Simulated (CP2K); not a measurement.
# PM6 run of CH5BFN (SMILES CB(N)F)

Aim: the vertical ionisation energy of CH5BFN at PM6, from 2 runs. 

The calculation is run with CP2K 2026.2.

4 further runs of the same task are left out: 3 that didn't finish, 1 set aside as unsound or not needed. Runs told in other sessions of the task aren't counted.

## (1) Starting point

CH5BFN: 9 atoms, total charge 0, spin state singlet. SMILES: `CB(N)F`. Geometry: relaxed at PBE0-D4/def2-TZVP.

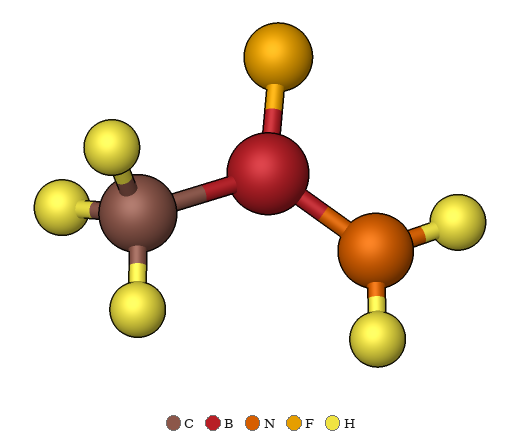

Viewed from a chosen angle; carbon brown, boron red, nitrogen orange, fluorine amber, hydrogen yellow.

## (2) A single-point energy at PM6

molecule.inp

```
&GLOBAL
  PROJECT molecule
  RUN_TYPE ENERGY
  PRINT_LEVEL MEDIUM
&END GLOBAL
&FORCE_EVAL
  METHOD QS
  &DFT
    CHARGE 0
    MULTIPLICITY 1
    &QS
      METHOD PM6
      EPS_DEFAULT 1.0E-10
      &SE
        &COULOMB
          CUTOFF [angstrom] 50
          RC_RANGE [angstrom] 0
        &END COULOMB
        &EXCHANGE
          CUTOFF [angstrom] 50
          RC_RANGE [angstrom] 0
        &END EXCHANGE
      &END SE
    &END QS
    &POISSON
      PERIODIC NONE
      POISSON_SOLVER ANALYTIC
    &END POISSON
    &SCF
      SCF_GUESS ATOMIC
      EPS_SCF 1.0E-07
      MAX_SCF 30
      &OT ON
        MINIMIZER DIIS
        PRECONDITIONER FULL_ALL
      &END OT
      &OUTER_SCF
        EPS_SCF 1.0E-07
        MAX_SCF 10
      &END OUTER_SCF
    &END SCF
    &PRINT
      &MOMENTS
        PERIODIC F
        REFERENCE COM
        MAX_MOMENT 1
      &END MOMENTS
      &MO_CUBES
        NLUMO 5
        NHOMO -1
        WRITE_CUBE F
      &END MO_CUBES
      &HIRSHFELD OFF
      &END HIRSHFELD
    &END PRINT
  &END DFT
  &SUBSYS
    &CELL
      ABC [angstrom] 12.3 13.5 13.1
      PERIODIC NONE
    &END CELL
    &COORD
      UNIT bohr
      C     -0.8095587     1.8230188    -1.0185624
      B      0.1855711    -0.9114149    -0.4750771
      N      1.0321684    -1.7538548     1.8780098
      F      0.2428298    -2.5906255    -2.3882359
      H      0.3337256     2.7181821    -2.4908480
      H     -0.8012439     3.0543643     0.6360818
      H     -2.7408588     1.7466739    -1.7536658
      H      1.6605023    -3.5247172     2.1612798
      H      1.0641048    -0.6491209     3.4185146
    &END COORD
    &TOPOLOGY
      &CENTER_COORDINATES
      &END CENTER_COORDINATES
    &END TOPOLOGY
  &END SUBSYS
&END FORCE_EVAL
```

The run is started by

```console
$ OMP_NUM_THREADS=1 cp2k.psmp -i molecule.inp > molecule.out 2>&1
```

What it wrote (excerpt; [...] marks lines left out):

```text
CP2K| version string:                                       CP2K version 2026.2
[...]
 GLOBAL| Method name                                                        CP2K
[...]
 GLOBAL| Run type                                                         ENERGY
[...]
                             - Atoms:                                          9
[...]
                             - Spherical basis functions:                     21
[...]
 Number of electrons:                                                         24
[...]
     1 OT DIIS     0.15E+00    0.0     0.40764744       -27.9639699118 -2.80E+01
[...]
     6 OT DIIS     0.15E+00    0.0     0.00000006       -33.0615619724 -4.57E-12
  *** SCF run converged in     6 steps ***
  Core-core repulsion energy [eV]:                           1434.83488055767975
  Core Hamiltonian energy [eV]:                             -1484.64001618640509
  Two-electron integral energy [eV]:                        -1699.69143619974147
  Electronic energy [eV]:                                   -2334.48573428627606
  Total energy [eV]:                                         -899.65085372859608
  Atomic reference energy [eV]:                               894.39315532075318
  Heat of formation [kcal/mol]:                              -121.24541522601257
[...]
 SE_DIPOLE| Moment [Debye]         -0.36400583      -0.75970007      -2.43802564
 SE_DIPOLE| Derivative [a.u.]       0.00000000       0.00000000       0.00000000
 *** WARNING in qs_scf_post_se.F:140 :: Printing of MO cube files not ***
 *** implemented for Semi-Empirical method.                           ***
 ENERGY| Total FORCE_EVAL ( QS ) energy [hartree]            -33.061561972410850
[...]
```

Wall time 1.4 s (1 thread of Intel Xeon Platinum 8259CL at 2.50GHz (Skylake/Cascade Lake), shared host); peak memory 0.19 GiB.

## (3) The doublet cation at the same level

gas.inp

```
&FORCE_EVAL
  METHOD Quickstep
  &DFT
    CHARGE 1
    MULTIPLICITY 2
    UKS T
    &QS
      METHOD PM6
      EPS_DEFAULT 1.0E-10
      &SE
        &COULOMB
          CUTOFF [angstrom] 50
          RC_RANGE [angstrom] 0
        &END COULOMB
        &EXCHANGE
          CUTOFF [angstrom] 50
          RC_RANGE [angstrom] 0
        &END EXCHANGE
      &END SE
    &END QS
    &POISSON
      PERIODIC NONE
      POISSON_SOLVER ANALYTIC
    &END POISSON
    &SCF
      SCF_GUESS ATOMIC
      EPS_SCF 1.0E-07
      MAX_SCF 30
      &OT ON
        MINIMIZER DIIS
        PRECONDITIONER FULL_ALL
      &END OT
      &OUTER_SCF
        EPS_SCF 1.0E-07
        MAX_SCF 10
      &END OUTER_SCF
    &END SCF
    &PRINT
      &MOMENTS
        PERIODIC F
        REFERENCE COM
        MAX_MOMENT 1
      &END MOMENTS
      &MO_CUBES
        NLUMO 5
        NHOMO -1
        WRITE_CUBE F
      &END MO_CUBES
      &HIRSHFELD OFF
      &END HIRSHFELD
    &END PRINT
  &END DFT
  &SUBSYS
    &CELL
      ABC [angstrom] 12.3 13.5 13.1
      PERIODIC NONE
    &END CELL
    &COORD
      UNIT bohr
      C     -0.8095587     1.8230188    -1.0185624
      B      0.1855711    -0.9114149    -0.4750771
      N      1.0321684    -1.7538548     1.8780098
      F      0.2428298    -2.5906255    -2.3882359
      H      0.3337256     2.7181821    -2.4908480
      H     -0.8012439     3.0543643     0.6360818
      H     -2.7408588     1.7466739    -1.7536658
      H      1.6605023    -3.5247172     2.1612798
      H      1.0641048    -0.6491209     3.4185146
    &END COORD
    &TOPOLOGY
      &CENTER_COORDINATES
      &END CENTER_COORDINATES
    &END TOPOLOGY
  &END SUBSYS
&END FORCE_EVAL

&GLOBAL
  PROJECT_NAME gas
  RUN_TYPE ENERGY
  PRINT_LEVEL MEDIUM
&END GLOBAL
```

The run is started by

```console
$ OMP_NUM_THREADS=1 cp2k.psmp -i gas.inp > gas.out 2>&1
```

What it wrote (excerpt; [...] marks lines left out):

```text
CP2K| version string:                                       CP2K version 2026.2
[...]
 GLOBAL| Method name                                                        CP2K
[...]
 GLOBAL| Run type                                                         ENERGY
[...]
                             - Atoms:                                          9
[...]
                             - Spherical basis functions:                     21
[...]
 Number of electrons:                                                         12
[...]
     1 OT DIIS     0.15E+00    0.0     0.22772324       -27.4339407773 -2.74E+01
[...]
    10 OT DIIS     0.15E+00    0.0     0.00000010       -32.6938490535 -3.77E-11
  *** SCF run converged in    10 steps ***
  Core-core repulsion energy [eV]:                           1434.83488055767975
  Core Hamiltonian energy [eV]:                             -1443.57505508698273
  Two-electron integral energy [eV]:                        -1761.80940362794991
  Electronic energy [eV]:                                   -2324.47975690095745
  Total energy [eV]:                                         -889.64487634327793
  Atomic reference energy [eV]:                               894.39315532075318
  Heat of formation [kcal/mol]:                               109.49792315476907
[...]
 SE_DIPOLE| Moment [Debye]         -1.56903727       0.12405227      -6.18834813
 SE_DIPOLE| Derivative [a.u.]       0.00000000       0.00000000       0.00000000
 *** WARNING in qs_scf_post_se.F:140 :: Printing of MO cube files not ***
 *** implemented for Semi-Empirical method.                           ***
 ENERGY| Total FORCE_EVAL ( QS ) energy [hartree]            -32.693849053506604
[...]
```

Run time: 2 s. Hardware: 1 thread of Intel Xeon Platinum 8259CL at 2.50GHz (Skylake/Cascade Lake), shared host; peak memory 0.19 GiB.

## (4) Results

Level: PM6.

| quantity | value |
| --- | --- |
| singlet CH5BFN: total energy | -33.06156 Eh |
| singlet CH5BFN: dipole moment | 2.58 D |
| singlet CH5BFN: heat of formation | -121.2 kcal/mol |
| doublet cation: total energy | -32.69385 Eh |
| doublet cation: heat of formation | 109.5 kcal/mol |
| vertical ionisation energy (to the doublet cation) | 10.006 eV |

**Reading.** Removing an electron at fixed nuclei costs 10.01 eV (231 kcal/mol).
